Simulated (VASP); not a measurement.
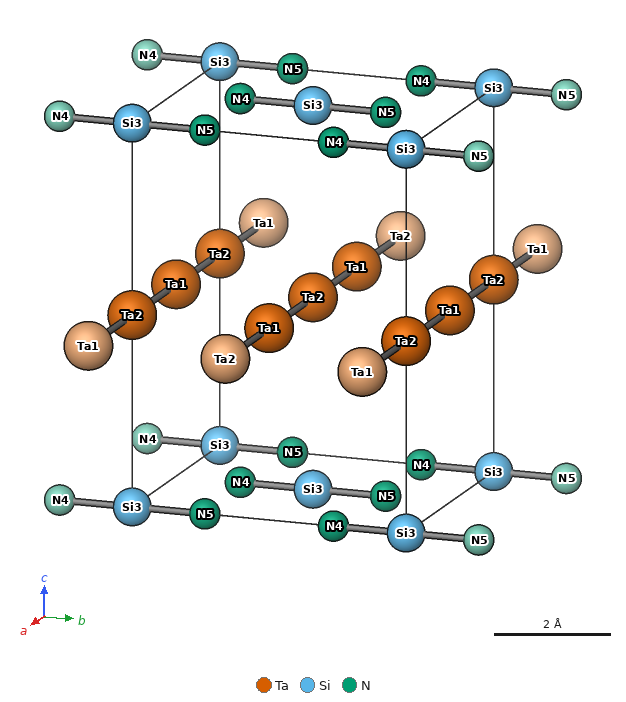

Fig. 1: The structure as given in the input (ball-and-stick view of the cell 2 times as large as that of the calculation, set on its symmetry axes, seen slightly off an axis; neighbours outside the cell are drawn fainter; atoms are numbered from 1 in the order of the input). Near neighbours in the crystal (not all of them lie inside the picture): Ta has 2 Ta at 2.19 Å; Si has 2 N at 1.34 Å; N has 1 Si at 1.34 Å.

**Ta2SiN2: geometry relaxation (part 1 of 6)**

Ta2SiN2 (5 atoms in the cell), computed with Kohn-Sham DFT of a periodic cell, PBE, VASP PAW PBE potentials, recommended, no spin polarisation (VASP 6.6.1).

The structure was built on a prototype by a generator; it need not be a known phase. The run did not end well.

INCAR:
```
ALGO = Fast ; EDIFF = 1E-4
EDIFFG = -0.08 ; ENCUT = 520
GGA = PE ; IBRION = 2
ISIF = 3 ; ISMEAR = 0
KPAR = 2 ; LASPH = T
LCHARG = F ; LREAL = F
LWAVE = F ; NELM = 60
NSW = 24 ; PREC = Normal
SIGMA = 0.15
```

KPOINTS:
```
k-points
0
Gamma
  4 4 2
```

POSCAR:
```
Ta2SiN2
1.0
    2.1889664800     -2.5212798900      0.0000000000
    2.1889664800      2.5212798900      0.0000000000
    0.0000000000      0.0000000000      6.8632294200
Ta Si N
2 1 2
Direct
    0.5000000000      0.5000000000      0.5000000000
    0.0000000000      0.0000000000      0.5000000000
    0.0000000000      0.0000000000      0.0000000000
    0.2650503000      0.7349497000      0.0000000000
    0.7349497000      0.2650503000      0.0000000000
```

Launch command:
```bash
cat potpaw_PBE.64/Ta_pv/POTCAR potpaw_PBE.64/Si/POTCAR potpaw_PBE.64/N/POTCAR > POTCAR
mpirun -np 2 vasp_std > vasp.out
```

OSZICAR:
```
N       E                     dE             d eps       ncg     rms          rms(c)
DAV:   1     0.315198886566E+03    0.31520E+03   -0.19963E+04   616   0.158E+03
DAV:   2    -0.144733336874E+02   -0.32967E+03   -0.32178E+03   728   0.425E+02
DAV:   3    -0.362692693221E+02   -0.21796E+02   -0.21207E+02   826   0.933E+01
DAV:   4    -0.368148857352E+02   -0.54562E+00   -0.54487E+00   708   0.145E+01
DAV:   5    -0.368320758094E+02   -0.17190E-01   -0.17187E-01   836   0.215E+00    0.337E+01
RMM:   6    -0.391008760986E+02   -0.22688E+01   -0.38276E+01   653   0.229E+01    0.267E+01
RMM:   7    -0.275912415079E+02    0.11510E+02   -0.75106E+00   616   0.194E+01    0.153E+01
RMM:   8    -0.269337604029E+02    0.65748E+00   -0.12445E+00   648   0.708E+00    0.533E+00
RMM:   9    -0.268692512394E+02    0.64509E-01   -0.46526E-01   674   0.383E+00    0.131E+00
RMM:  10    -0.268574838059E+02    0.11767E-01   -0.63480E-02   698   0.147E+00    0.910E-01
RMM:  11    -0.268511583040E+02    0.63255E-02   -0.28520E-02   653   0.939E-01    0.274E-01
RMM:  12    -0.268512450144E+02   -0.86710E-04   -0.52070E-03   671   0.423E-01    0.198E-01
RMM:  13    -0.268512376806E+02    0.73338E-05   -0.15096E-03   611   0.209E-01    0.572E-02
RMM:  14    -0.268512464792E+02   -0.87986E-05   -0.42741E-04   437   0.102E-01
   1 F= -.26851246E+02 E0= -.26834521E+02  d E =-.268512E+02
       N       E                     dE             d eps       ncg     rms          rms(c)
DAV:   1     0.327471715543E+04    0.33016E+04   -0.95996E+03   954   0.636E+02    0.331E+02
RMM:   2     0.342960639923E+04    0.15489E+03   -0.97927E+02   722   0.212E+02    0.119E+02
RMM:   3     0.345091194889E+04    0.21306E+02   -0.17072E+02   770   0.892E+01    0.920E+01
RMM:   4     0.346953408963E+04    0.18622E+02   -0.56720E+01   782   0.393E+01    0.439E+01
RMM:   5     0.347039220353E+04    0.85811E+00   -0.27958E+01   805   0.210E+01    0.143E+01
RMM:   6     0.346981541164E+04   -0.57679E+00   -0.99779E+00   812   0.980E+00    0.118E+01
RMM:   7     0.346957479489E+04   -0.24062E+00   -0.46576E+00   751   0.582E+00    0.862E+00
RMM:   8     0.346915341846E+04   -0.42138E+00   -0.34598E+00   766   0.448E+00    0.170E+00
RMM:   9     0.346895486824E+04   -0.19855E+00   -0.23872E+00   775   0.328E+00    0.121E+00
RMM:  10     0.346879251415E+04   -0.16235E+00   -0.16454E+00   790   0.210E+00    0.699E-01
RMM:  11     0.346868559909E+04   -0.10692E+00   -0.11526E+00   796   0.171E+00    0.442E-01
RMM:  12     0.346862237226E+04   -0.63227E-01   -0.68725E-01   778   0.126E+00    0.271E-01
RMM:  13     0.346858242791E+04   -0.39944E-01   -0.40156E-01   794   0.808E-01    0.249E-01
RMM:  14     0.346855965640E+04   -0.22772E-01   -0.21930E-01   650   0.549E-01    0.275E-01
RMM:  15     0.346853740930E+04   -0.22247E-01   -0.21257E-01   621   0.455E-01    0.328E-01
RMM:  16     0.346851852918E+04   -0.18880E-01   -0.18117E-01   657   0.471E-01    0.308E-01
RMM:  17     0.346851539826E+04   -0.31309E-02   -0.48207E-02   645   0.410E-01    0.241E-01
RMM:  18     0.346851379959E+04   -0.15987E-02   -0.30500E-02   724   0.434E-01    0.208E-01
RMM:  19     0.346851058805E+04   -0.32115E-02   -0.28226E-02   584   0.302E-01    0.230E-01
RMM:  20     0.346850936139E+04   -0.12267E-02   -0.22738E-02   580   0.277E-01    0.186E-01
RMM:  21     0.346850835528E+04   -0.10061E-02   -0.16577E-02   589   0.254E-01    0.167E-01
RMM:  22     0.346850770747E+04   -0.64782E-03   -0.11828E-02   555   0.221E-01    0.146E-01
RMM:  23     0.346850667326E+04   -0.10342E-02   -0.10909E-02   343   0.188E-01    0.152E-01
RMM:  24     0.346850663778E+04   -0.35478E-04   -0.92930E-03   649   0.246E-01    0.787E-02
RMM:  25     0.346850569738E+04   -0.94040E-03   -0.10730E-02   540   0.206E-01    0.622E-02
RMM:  26     0.346850488885E+04   -0.80853E-03   -0.77790E-03   435   0.180E-01    0.613E-02
RMM:  27     0.346850174254E+04   -0.31463E-02   -0.15809E-02   318   0.164E-01    0.950E-02
RMM:  28     0.346849029858E+04   -0.11444E-01   -0.40192E-02   289   0.166E-01    0.227E-01
RMM:  29     0.346848135062E+04   -0.89480E-02   -0.60766E-02   275   0.173E-01    0.298E-01
RMM:  30     0.346847828136E+04   -0.30693E-02   -0.23419E-02   281   0.167E-01    0.315E-01
RMM:  31     0.346847603748E+04   -0.22439E-02   -0.21742E-02   268   0.158E-01    0.326E-01
RMM:  32     0.346847457956E+04   -0.14579E-02   -0.13434E-02   233   0.150E-01    0.333E-01
RMM:  33     0.346847312192E+04   -0.14576E-02   -0.14482E-02   221   0.142E-01    0.339E-01
RMM:  34     0.346847210232E+04   -0.10196E-02   -0.10689E-02   206   0.137E-01    0.345E-01
RMM:  35     0.346847085285E+04   -0.12495E-02   -0.12511E-02   228   0.133E-01    0.352E-01
RMM:  36     0.346846981791E+04   -0.10349E-02   -0.10473E-02   227   0.129E-01    0.359E-01
RMM:  37     0.346846865302E+04   -0.11649E-02   -0.11728E-02   205   0.125E-01    0.366E-01
RMM:  38     0.346846769433E+04   -0.95869E-03   -0.99595E-03   201   0.122E-01    0.373E-01
RMM:  39     0.346846666967E+04   -0.10247E-02   -0.10622E-02   194   0.120E-01    0.381E-01
RMM:  40     0.346846583818E+04   -0.83149E-03   -0.88655E-03   203   0.118E-01    0.387E-01
RMM:  41     0.346846495239E+04   -0.88579E-03   -0.91610E-03   187   0.115E-01    0.394E-01
RMM:  42     0.346846423159E+04   -0.72080E-03   -0.72347E-03   197   0.113E-01    0.402E-01
RMM:  43     0.346846355785E+04   -0.67374E-03   -0.71788E-03   194   0.111E-01    0.408E-01
RMM:  44     0.346846261037E+04   -0.94748E-03   -0.58757E-03   212   0.109E-01    0.416E-01
RMM:  45     0.346846031977E+04   -0.22906E-02   -0.12282E-02   186   0.109E-01    0.426E-01
RMM:  46     0.346845664234E+04   -0.36774E-02   -0.25042E-02   196   0.113E-01    0.436E-01
RMM:  47     0.346845349442E+04   -0.31479E-02   -0.26224E-02   219   0.117E-01    0.438E-01
RMM:  48     0.346845133303E+04   -0.21614E-02   -0.19649E-02   212   0.115E-01    0.438E-01
RMM:  49     0.346845028423E+04   -0.10488E-02   -0.89301E-03   180   0.110E-01    0.440E-01
RMM:  50     0.346844960659E+04   -0.67764E-03   -0.65749E-03   171   0.108E-01    0.440E-01
RMM:  51     0.346844928021E+04   -0.32638E-03   -0.31078E-03   171   0.106E-01    0.442E-01
RMM:  52     0.346844889854E+04   -0.38167E-03   -0.20873E-03   267   0.109E-01    0.444E-01
RMM:  53     0.346844866277E+04   -0.23577E-03   -0.95577E-04   197   0.104E-01    0.448E-01
RMM:  54     0.346844880574E+04    0.14297E-03   -0.17225E-04   189   0.101E-01    0.448E-01
RMM:  55     0.346844889942E+04    0.93679E-04    0.17177E-04   171   0.978E-02
   2 F= 0.34684489E+04 E0= 0.34684776E+04  d E =0.349530E+04
       N       E                     dE             d eps       ncg     rms          rms(c)
DAV:   1    -0.217910626134E+03   -0.36864E+04   -0.83986E+03   712   0.508E+02    0.590E+02
RMM:   2     0.975315529068E+02    0.31544E+03   -0.63282E+02   807   0.133E+02    0.439E+02
RMM:   3     0.434502357865E+03    0.33697E+03   -0.36791E+02   974   0.173E+02    0.810E+02
RMM:   4     0.398084472471E+03   -0.36418E+02   -0.24778E+02   830   0.962E+01    0.759E+01
RMM:   5     0.407151039612E+03    0.90666E+01   -0.45973E+01   970   0.372E+01    0.182E+02
RMM:   6     0.422195734025E+03    0.15045E+02   -0.63649E+01   950   0.418E+01    0.447E+02
RMM:   7     0.425419631644E+03    0.32239E+01   -0.19735E+01  1014   0.283E+01    0.376E+02
RMM:   8     0.430616115589E+03    0.51965E+01   -0.18635E+01   975   0.258E+01    0.405E+02
RMM:   9     0.433679341133E+03    0.30632E+01   -0.44244E+01  1009   0.293E+01    0.575E+02
RMM:  10     0.432343825763E+03   -0.13355E+01   -0.16972E+01  1026   0.228E+01    0.526E+02
RMM:  11     0.432856262737E+03    0.51244E+00   -0.91529E+00   988   0.194E+01    0.436E+02
RMM:  12     0.431483094520E+03   -0.13732E+01   -0.33246E+01   935   0.242E+01    0.100E+02
RMM:  13     0.431690522097E+03    0.20743E+00   -0.23879E+00  1021   0.161E+01    0.769E+01
RMM:  14     0.432147933892E+03    0.45741E+00   -0.10937E+01   994   0.161E+01    0.123E+02
RMM:  15     0.432450253443E+03    0.30232E+00   -0.43851E+00   994   0.164E+01    0.415E+01
RMM:  16     0.432779975206E+03    0.32972E+00   -0.23547E+00  1055   0.146E+01    0.487E+01
RMM:  17     0.431832929387E+03   -0.94705E+00   -0.56687E+00  1008   0.139E+01    0.136E+02
RMM:  18     0.432103185889E+03    0.27026E+00    0.31988E-02  1019   0.121E+01    0.142E+02
RMM:  19     0.431901033377E+03   -0.20215E+00   -0.92993E+00   989   0.133E+01    0.128E+01
RMM:  20     0.431268848993E+03   -0.63218E+00   -0.54915E+00  1061   0.123E+01    0.316E+01
RMM:  21     0.430900621052E+03   -0.36823E+00   -0.39565E+00  1105   0.113E+01    0.321E+01
RMM:  22     0.430942151164E+03    0.41530E-01   -0.79304E-01  1051   0.105E+01    0.152E+01
RMM:  23     0.430872751324E+03   -0.69400E-01   -0.11547E+00  1062   0.998E+00    0.532E+00
RMM:  24     0.430763938066E+03   -0.10881E+00   -0.12646E+00  1094   0.950E+00    0.854E+00
RMM:  25     0.430614573655E+03   -0.14936E+00   -0.16257E+00  1079   0.913E+00    0.835E+00
RMM:  26     0.430488863729E+03   -0.12571E+00   -0.12915E+00  1083   0.881E+00    0.876E+00
RMM:  27     0.430329732269E+03   -0.15913E+00   -0.16149E+00  1046   0.856E+00    0.573E+00
RMM:  28     0.430313744341E+03   -0.15988E-01   -0.17774E-01  1075   0.824E+00    0.399E+00
RMM:  29     0.430262309444E+03   -0.51435E-01   -0.53373E-01  1076   0.803E+00    0.396E+00
RMM:  30     0.430232132923E+03   -0.30177E-01   -0.31843E-01  1055   0.784E+00    0.476E+00
RMM:  31     0.430197251569E+03   -0.34881E-01   -0.32332E-01  1057   0.772E+00    0.558E+00
RMM:  32     0.430153379711E+03   -0.43872E-01   -0.56006E-01  1048   0.759E+00    0.551E+00
RMM:  33     0.430095507682E+03   -0.57872E-01   -0.67170E-01  1055   0.745E+00    0.563E+00
RMM:  34     0.430057999363E+03   -0.37508E-01   -0.41784E-01  1075   0.729E+00    0.593E+00
RMM:  35     0.430053329973E+03   -0.46694E-02   -0.40293E-02  1028   0.713E+00    0.733E+00
RMM:  36     0.430024267386E+03   -0.29063E-01   -0.30559E-01  1025   0.702E+00    0.759E+00
RMM:  37     0.430013069993E+03   -0.11197E-01   -0.11661E-01  1013   0.689E+00    0.848E+00
RMM:  38     0.429979740788E+03   -0.33329E-01   -0.34272E-01   987   0.679E+00    0.950E+00
RMM:  39     0.429964609528E+03   -0.15131E-01   -0.21136E-01  1035   0.669E+00    0.961E+00
RMM:  40     0.429931863359E+03   -0.32746E-01   -0.36406E-01  1008   0.659E+00    0.103E+01
RMM:  41     0.429910356135E+03   -0.21507E-01   -0.23596E-01   989   0.649E+00    0.112E+01
RMM:  42     0.429882917809E+03   -0.27438E-01   -0.30805E-01  1001   0.641E+00    0.118E+01
RMM:  43     0.429859651181E+03   -0.23267E-01   -0.23871E-01   987   0.632E+00    0.130E+01
RMM:  44     0.429828763610E+03   -0.30888E-01   -0.31998E-01   964   0.624E+00    0.142E+01
RMM:  45     0.429803696578E+03   -0.25067E-01   -0.26076E-01   967   0.616E+00    0.155E+01
RMM:  46     0.429774226444E+03   -0.29470E-01   -0.30095E-01   966   0.609E+00    0.169E+01
RMM:  47     0.429753291003E+03   -0.20935E-01   -0.24716E-01   976   0.601E+00    0.173E+01
RMM:  48     0.429717365142E+03   -0.35926E-01   -0.35867E-01   948   0.594E+00    0.187E+01
RMM:  49     0.429685944804E+03   -0.31420E-01   -0.31658E-01   955   0.587E+00    0.202E+01
RMM:  50     0.429651104400E+03   -0.34840E-01   -0.35245E-01   945   0.581E+00    0.219E+01
RMM:  51     0.429614608230E+03   -0.36496E-01   -0.36452E-01   923   0.574E+00    0.234E+01
RMM:  52     0.429580835783E+03   -0.33772E-01   -0.35719E-01   936   0.568E+00    0.251E+01
RMM:  53     0.429542009498E+03   -0.38826E-01   -0.38503E-01   929   0.561E+00    0.265E+01
RMM:  54     0.429506828581E+03   -0.35181E-01   -0.34905E-01   921   0.556E+00    0.280E+01
RMM:  55     0.429466612422E+03   -0.40216E-01   -0.40544E-01   918   0.549E+00    0.293E+01
RMM:  56     0.429435633812E+03   -0.30979E-01   -0.32401E-01   909   0.544E+00    0.305E+01
RMM:  57     0.429453781840E+03    0.18148E-01   -0.53123E-02  1001   0.539E+00    0.305E+01
RMM:  58     0.429417271751E+03   -0.36510E-01   -0.35082E-01   930   0.532E+00    0.317E+01
RMM:  59     0.429394660018E+03   -0.22612E-01   -0.23345E-01   905   0.526E+00    0.327E+01
RMM:  60     0.429371139171E+03   -0.23521E-01   -0.26946E-01   909   0.521E+00
   3 F= 0.42937114E+03 E0= 0.42937908E+03  d E =0.456222E+03
       N       E                     dE             d eps       ncg     rms          rms(c)
DAV:   1     0.109913620305E+01   -0.42830E+03   -0.40207E+03  1128   0.170E+01    0.303E+02
RMM:   2     0.223167277710E+03    0.22207E+03   -0.25665E+02   792   0.965E+01    0.156E+02
RMM:   3     0.441978826779E+03    0.21881E+03   -0.13486E+02   955   0.106E+02    0.186E+01
RMM:   4     0.455338968382E+03    0.13360E+02   -0.53306E+01   989   0.723E+01    0.268E+01
RMM:   5     0.457169451897E+03    0.18305E+01   -0.25958E+01  1003   0.492E+01    0.238E+01
RMM:   6     0.473459868713E+03    0.16290E+02    0.75851E+00   973   0.430E+01    0.334E+01
RMM:   7     0.478742910935E+03    0.52830E+01   -0.96658E+00  1007   0.377E+01    0.270E+01
RMM:   8     0.479183786597E+03    0.44088E+00   -0.14706E+01  1014   0.342E+01    0.142E+01
RMM:   9     0.479041565337E+03   -0.14222E+00   -0.70434E+00  1019   0.317E+01    0.297E+00
RMM:  10     0.477968124678E+03   -0.10734E+01   -0.11498E+01  1057   0.283E+01    0.282E+00
RMM:  11     0.476727135796E+03   -0.12410E+01   -0.12382E+01  1026   0.260E+01    0.440E+00
RMM:  12     0.475782191936E+03   -0.94494E+00   -0.90488E+00  1012   0.249E+01    0.106E+01
RMM:  13     0.475336632961E+03   -0.44556E+00   -0.57567E+00  1012   0.232E+01    0.900E+00
RMM:  14     0.474941777654E+03   -0.39486E+00   -0.55968E+00  1012   0.218E+01    0.101E+01
RMM:  15     0.474435704754E+03   -0.50607E+00   -0.45676E+00  1002   0.209E+01    0.118E+01
RMM:  16     0.474132621850E+03   -0.30308E+00   -0.40899E+00   975   0.199E+01    0.120E+01
RMM:  17     0.474053773916E+03   -0.78848E-01   -0.39892E+00  1005   0.190E+01    0.123E+01
RMM:  18     0.473852921418E+03   -0.20085E+00   -0.20895E+00   973   0.182E+01    0.126E+01
RMM:  19     0.473634596492E+03   -0.21832E+00   -0.21032E+00   955   0.176E+01    0.134E+01
RMM:  20     0.473633016427E+03   -0.15801E-02   -0.15987E+00   998   0.170E+01    0.131E+01
RMM:  21     0.473530566379E+03   -0.10245E+00   -0.15203E+00   969   0.164E+01    0.127E+01
RMM:  22     0.473464013647E+03   -0.66553E-01   -0.22876E+00   989   0.159E+01    0.120E+01
RMM:  23     0.473456953927E+03   -0.70597E-02   -0.20336E+00  1013   0.154E+01    0.112E+01
RMM:  24     0.473417239048E+03   -0.39715E-01   -0.80934E-01   963   0.149E+01    0.114E+01
RMM:  25     0.473258822320E+03   -0.15842E+00   -0.10563E+00   958   0.145E+01    0.112E+01
RMM:  26     0.473304994878E+03    0.46173E-01   -0.74385E-01   956   0.141E+01    0.108E+01
RMM:  27     0.473391793049E+03    0.86798E-01   -0.11744E+00   990   0.137E+01    0.101E+01
RMM:  28     0.473296226873E+03   -0.95566E-01   -0.91947E-01   957   0.133E+01    0.993E+00
RMM:  29     0.473140813228E+03   -0.15541E+00   -0.98669E-01   955   0.130E+01    0.975E+00
RMM:  30     0.472974147177E+03   -0.16667E+00   -0.10655E+00   953   0.128E+01    0.955E+00
RMM:  31     0.472910435421E+03   -0.63712E-01   -0.96258E-01   952   0.125E+01    0.902E+00
RMM:  32     0.472793187409E+03   -0.11725E+00   -0.11517E+00   955   0.123E+01    0.864E+00
RMM:  33     0.472693680418E+03   -0.99507E-01   -0.99942E-01   950   0.120E+01    0.829E+00
RMM:  34     0.472575052891E+03   -0.11863E+00   -0.11529E+00   951   0.118E+01    0.797E+00
RMM:  35     0.472465675872E+03   -0.10938E+00   -0.10801E+00   930   0.116E+01    0.779E+00
RMM:  36     0.472336807696E+03   -0.12887E+00   -0.11786E+00   935   0.114E+01    0.768E+00
RMM:  37     0.472204449977E+03   -0.13236E+00   -0.11893E+00   949   0.113E+01    0.764E+00
RMM:  38     0.472059232344E+03   -0.14522E+00   -0.13006E+00   935   0.111E+01    0.763E+00
RMM:  39     0.471894638853E+03   -0.16459E+00   -0.13380E+00   943   0.109E+01    0.771E+00
RMM:  40     0.471751613625E+03   -0.14303E+00   -0.13756E+00   923   0.108E+01    0.777E+00
RMM:  41     0.471620441166E+03   -0.13117E+00   -0.13258E+00   920   0.106E+01    0.785E+00
RMM:  42     0.471491464255E+03   -0.12898E+00   -0.12605E+00   929   0.105E+01    0.799E+00
RMM:  43     0.471390210053E+03   -0.10125E+00   -0.11021E+00   935   0.103E+01    0.815E+00
RMM:  44     0.471269251322E+03   -0.12096E+00   -0.11907E+00   905   0.102E+01    0.836E+00
RMM:  45     0.471166036093E+03   -0.10322E+00   -0.10553E+00   932   0.100E+01    0.858E+00
RMM:  46     0.471057312738E+03   -0.10872E+00   -0.11059E+00   914   0.992E+00    0.879E+00
RMM:  47     0.471419332798E+03    0.36202E+00   -0.12133E-01   980   0.976E+00    0.865E+00
RMM:  48     0.471215642604E+03   -0.20369E+00   -0.11313E+00   943   0.960E+00    0.898E+00
RMM:  49     0.471133344803E+03   -0.82298E-01   -0.69974E-01   941   0.945E+00    0.921E+00
RMM:  50     0.471043723474E+03   -0.89621E-01   -0.97733E-01   946   0.933E+00    0.948E+00
RMM:  51     0.471000976292E+03   -0.42747E-01   -0.69225E-01   934   0.921E+00    0.967E+00
RMM:  52     0.462941932081E+03   -0.80590E+01   -0.16066E+01  1120   0.159E+01    0.181E+01
RMM:  53     0.462950498554E+03    0.85665E-02   -0.44355E+00  1022   0.139E+01    0.177E+01
RMM:  54     0.462642310125E+03   -0.30819E+00   -0.35329E+00   966   0.129E+01    0.176E+01
RMM:  55     0.462899529874E+03    0.25722E+00   -0.19541E+00  1008   0.124E+01    0.179E+01
RMM:  56     0.461545535444E+03   -0.13540E+01   -0.29994E+00  1012   0.127E+01    0.193E+01
RMM:  57     0.468576933258E+03    0.70314E+01   -0.69887E+00  1108   0.119E+01    0.106E+01
RMM:  58     0.470387197839E+03    0.18103E+01   -0.47104E+00  1080   0.107E+01    0.857E+00
RMM:  59     0.471511759648E+03    0.11246E+01   -0.70211E+00  1076   0.110E+01    0.856E+00
RMM:  60     0.471410590901E+03   -0.10117E+00    0.21120E+00   994   0.995E+00
   4 F= 0.47141059E+03 E0= 0.47141780E+03  d E =0.498262E+03
```

The PBE cell relaxation behind this (5 atoms in its input) lasted 9.4 min of wall time on 2 MPI ranks of Intel Xeon Platinum 8259CL (Skylake/Cascade Lake). The host was shared with other jobs, which can slow a run.
